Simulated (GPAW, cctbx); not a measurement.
## Bonding in CaBr2 as X-rays see it

Aim: compute the bonding part of the density of CaBr2, find which reflections carry it, and see how it biases an ordinary refinement.

The structure was built from the rutile structure type, with a starting volume within about 10 % of a database entry's, and then relaxed; it need not be the stable form. All numbers below are calculated.

**1. Find the equilibrium geometry**

The density hangs on the geometry, so cell and atoms are relaxed first, with the symmetry held. The cutoff is set higher than for the density because stress converges slowly with plane waves.

Settings: GPAW 26.7.0, PBE, 570 eV, 3×2×2 k-points (along the axes of the calculation cell), Fermi–Dirac width 0.05 eV, BFGS to 0.03 eV/Å.

```text
cell
1.0
     0.000000000    0.000000000    4.362472055
     6.609806143    0.000000000    0.000000000
     0.000000000    6.609806143    0.000000000
Ca Br
2 4
Direct
0.000000000 0.000000000 0.000000000
0.500000000 0.500000000 0.500000000
0.000000000 0.304000000 0.304000000
0.000000000 0.696000000 0.696000000
0.500000000 0.196000000 0.804000000
0.500000000 0.804000000 0.196000000
```

```console
$ OMP_NUM_THREADS=1 mpirun -n 4 gpaw python run.py > gpaw.log
```

```text
BFGS:    0      -22.670231        0.567943
BFGS:    1      -22.683769        0.540912
BFGS:    2      -22.804450        0.122401
BFGS:    3      -22.807205        0.101810
...
BFGS:   11      -22.816052        0.040084
BFGS:   12      -22.816929        0.039489
BFGS:   13      -22.817702        0.023036
cell  4.4104 6.8550 6.8550  90.00 90.00 90.00
volume 207.252 A^3, largest force 0.001 eV/A, largest stress 0.11 GPa
```

After 13 steps the volume has changed by +8.7 % and the energy by -0.147 eV; the largest stress left is 0.11 GPa. It took 73 s on 4 cores of Arm Neoverse V1 (shared host), peak memory 0.99 GiB.

Relaxed structure: P4_2/mnm (no. 136), a = 6.8550 Å, b = 6.8550 Å, c = 4.4104 Å, α = 90.00°, β = 90.00°, γ = 90.00°.

| atom | mult. | x | y | z |
| --- | --- | --- | --- | --- |
| Br1 | 4 | 0.3031 | 0.3031 | 0 |
| Ca1 | 2 | 0 | 0 | 0 |

**2. Density and charge transfer**

X-rays see the whole electron density, so the PAW density is rebuilt with its core regions. Subtracting spherical free atoms from the same code cancels the cores and leaves the deformation density Δρ, the part due to bonding.

Settings: PBE, 450 eV, 4×3×3 k-points (along the axes of the calculation cell), Fermi–Dirac width 0.05 eV; primitive cell of 6 atoms.

```console
$ OMP_NUM_THREADS=1 mpirun -n 4 gpaw python run.py > gpaw.log
```

```text
|iter:   1|       0s |  -22.655711 | -0.13 |       |
|iter:   2|       1s |  -22.779424 | -1.44 | -1.30 |
|iter:   3|       1s |  -22.940522 | -1.65 | -1.32 |
...
|iter:   8|       5s |  -22.802545c| -6.31 | -3.67 |
|iter:   9|       6s |  -22.802545c| -7.21 | -4.28c|
|iter:  10|       6s |  -22.802545c| -7.62c| -4.89c|
```

```text
grid (48, 70, 70)  electrons 180.000  moved by bonding 1.190 e
deformation density beyond 0.5 A of the nuclei: max 0.078, min -0.034 e/A^3
atom        x       y       z   Voronoi charge  moment
Br1    0.0000  0.3031  0.3031     -0.113       0.00
Br2    0.0000  0.6969  0.6969     -0.113       0.00
Br3    0.5000  0.1969  0.8031     -0.113       0.00
Br4    0.5000  0.8031  0.1969     -0.113       0.00
Ca5    0.0000  0.0000  0.0000      0.226       0.00
Ca6    0.5000  0.5000  0.5000      0.226       0.00
mean inner potential of superposed free atoms 10.847 V
total magnetic moment 0.000 muB
```

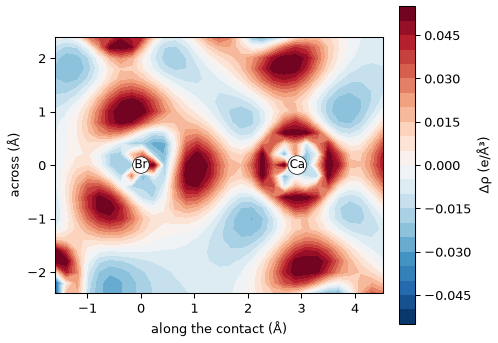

Deformation density in a plane through the shortest contact of the Br atom at the origin; red gains electrons, blue loses them.

Br gains most (-0.11 e) and Ca loses most (+0.23 e), as electronegativity suggests. Such charges fall far short of formal ones, since overlapping free atoms already put density on their neighbours. Along the shortest contact from the Br atom at the map's origin, Br–Ca at 2.92 Å, Δρ is +0.03 e/Å³ at the midpoint and highest, +0.07, 2.26 Å from Br (points within 0.5 Å of a nucleus left out): little piles up between the atoms, as in an ionic contact (the run has a band gap). Point values carry grid noise of about 0.01 e/Å³. The run needed 10 iterations, 12 s.

**3. Structure factors**

The Fourier components of Δρ, added to those of the free atoms, give the static X-ray structure factors; the Mott–Bethe relation turns them into the Fourier components V of the potential that fast electrons feel.

```text
static structure factors of the conventional cell: F in electrons, V (Mott-Bethe) in volts
   h  k  l      d  |F| table  |F| free   |F| DFT   change   |V| free  |V| DFT  change %
   1  1  0  4.8472    48.295    48.406    48.519    0.113     3.428    3.370     -1.7
   1  0  1  3.7090     8.001     7.947     8.073    0.126     0.644    0.682      6.0
   2  0  0  3.4275    63.508    63.494    63.705    0.211     1.689    1.634     -3.2
   1  1  1  3.2621   106.906   106.949   107.470    0.521     4.247    4.125     -2.9
   2  1  0  3.0656    68.886    68.922    69.243    0.321     2.685    2.618     -2.5
   2  1  1  2.5173    57.287    57.309    57.499    0.190     2.621    2.594     -1.0
   2  2  0  2.4236    96.070    96.118    96.305    0.186     3.936    3.912     -0.6
   0  0  2  2.2052   133.516   133.577   133.531   -0.046     4.993    4.998      0.1
   3  1  0  2.1677     2.185     2.199     2.182   -0.017     0.376    0.374     -0.5
   2  2  1  2.1240    40.164    40.183    40.268    0.085     1.337    1.328     -0.6
   3  0  1  2.0289   112.970   113.000   112.936   -0.065     4.083    4.089      0.1
   1  1  2  2.0072    36.985    36.993    37.007    0.014     1.605    1.604     -0.1
   3  1  1  1.9455    51.809    51.816    51.725   -0.091     1.641    1.648      0.5
   3  2  0  1.9012    33.621    33.622    33.388   -0.234     1.050    1.069      1.8
```

The largest X-ray change is +0.52 e on 111, 0.5 % of |F|. For electrons V goes as (Z − F)/g², so a change of F counts against Z − F, which is small at low angle and wherever the atoms' terms cancel: |V| of 101 moves by +6.0 % (0.64 to 0.68 V) against +1.6 % in |F|. The last three rows still change by up to 0.23 e; the table stops while the angles are still low. The tabulated Hartree–Fock atoms differ from the free DFT atoms by up to 0.11 e, so the choice of reference atom matters too.

**4. The functional ladder**

The same geometry is run with other functionals, to see whether the bonding signal is larger than the spread between approximations. Free atoms are LDA for LDA and PBE otherwise; meta-GGAs and hybrids keep PBE cores. Any other changed setting is in the row's label.

| run | ΔF 111 (e) | ΔF 210 (e) | ΔF 200 (e) | q(Br) (e) | moved (e) | time |
| --- | --- | --- | --- | --- | --- | --- |
| PBE | +0.521 | +0.321 | +0.211 | -0.113 | 1.190 | 12 s |
| LDA | +0.449 | +0.277 | +0.164 | -0.106 | 1.074 | 11 s |
| r2SCAN | +0.562 | +0.347 | +0.290 | -0.138 | 1.285 | 90 s |
| PBE 150 eV (unsound) | +0.533 | +0.327 | +0.294 | -0.132 | 1.160 | 4.7 s |

At the base's settings ΔF(111) spans +0.449 to +0.562 e, a spread of 22 % of the PBE value; over the three listed reflections the spread is at most 60 %, so the sign holds and the size hangs on the functional. The run marked unsound (cutoff far too low) misses ΔF(111) by 0.012 e. Times are from shared hosts.

**5. Refining ordinary atoms against data with bonding**

Routine crystallography fits spherical atoms. To see the bias, intensities are simulated from tabulated atoms plus the DFT change ΔF, so that bonding alone can misfit (12986 reflections of the full sphere, merged to the counts below, to 0.4 Å, 1.5 % proportional noise plus counting noise, assumed isotropic U as listed, Δρ smeared by the mean U) and refined with cctbx over different ranges.

| range | data | R1 | GooF | U Br1 (true 0.0058) | U Ca1 (true 0.007) | largest shift (Å) | Δρ max, min (e/Å³) |
| --- | --- | --- | --- | --- | --- | --- | --- |
| all data | 963 | 0.0048 | 1.01 | 0.0058 | 0.0070 | 0.0000 | 0.21, -0.20 |
| low resolution, d > 0.84 | 116 | 0.0030 | 1.01 | 0.0058 | 0.0071 | 0.0000 | 0.07, -0.07 |
| high order, d < 0.75 | 803 | 0.0057 | 0.98 | 0.0058 | 0.0070 | 0.0000 | 0.21, -0.18 |
| occupancies free, d > 0.7 | 196 | 0.0034 | 1.08 | 0.0058 | 0.0071 | 0.0000 | 0.09, -0.10 |

With all data GooF is 1.01, so at this noise the bonding hardly shows; the top residual peak, near noise level, lies 1.54 Å from Ca and 1.56 Å from Br, between them. No U is off by more than 3 s.u. at low resolution. With Br1 held at 1 and the scale free, the other occupancies refine to Ca1 1.001(0.002), within three s.u. of full.

**6. Answer**

Bonding moves 1.19 e in the primitive cell of CaBr2 and changes the structure factors of the conventional cell in the table above by at most 0.52 e (111, 0.5 %), and among reflections above 2 % of the strongest by up to 1.6 % (101). The shortest bond, Br–Ca, has Δρ = +0.03 e/Å³ at its midpoint, which with the charge transfer marks a mainly ionic contact. At the base's settings ΔF(111) spans +0.449 to +0.562 e, a spread of 22 % of the PBE value; over the three listed reflections the spread is at most 60 %, so the sign holds and the size hangs on the functional. With all data GooF is 1.01, so at this noise the bonding hardly shows. Limits: static density, frozen cores, no spin–orbit coupling.

[Outputs are excerpts: Python notices, other lines and further rows are left out; steps that failed or that the build refused (PBEsol, TPSS) are not shown.]

[Logs are printed without paths, hosts, clocks, repeated set-up lines and the standing remarks that a program may print on its own settings, such as how far it seeks lower states.]
